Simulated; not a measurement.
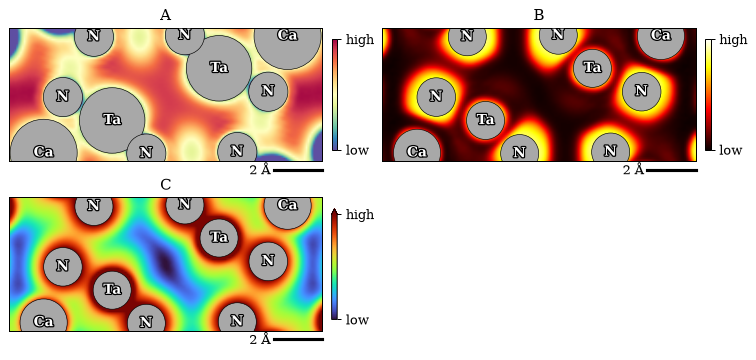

CaTa$_{2}$N$_{4}$: 3 fields on the (010) plane of the conventional cell, with unlabelled colour scales. Grey discs cover the atomic cores.

Space group C2/m; a cell that goes back to a database of computed crystals (as listed there, or changed since), not necessarily the ambient phase; started from the TiCr2S4-12 prototype, which need not be the ambient phase.

Theory: DFT, PBEsol, plane waves, PAW.

Q: The panels show electron localisation function, electrostatic potential energy of an electron and valence pseudo-density in some order. Assign them.

A: Panel A: electrostatic potential energy of an electron (low next to the atoms, rising into the space between them). Panel B: electron localisation function. Panel C: valence pseudo-density. From the grid: Ca–N (2.44 Å): ρ at the midpoint is about 0.25 e/Å³; the ELF peaks at about 0.85 in the valence shell of N, 0.7 Å from its nucleus, and is about 0.10 at the midpoint (a closed-shell, largely ionic contact).

The PBEsol relaxation behind this (7 atoms in its input) needed 32 s of wall time on 4 threads of Arm Neoverse V1, with a peak memory of 0.54 GiB. The host was shared with other jobs. The program was a development build.
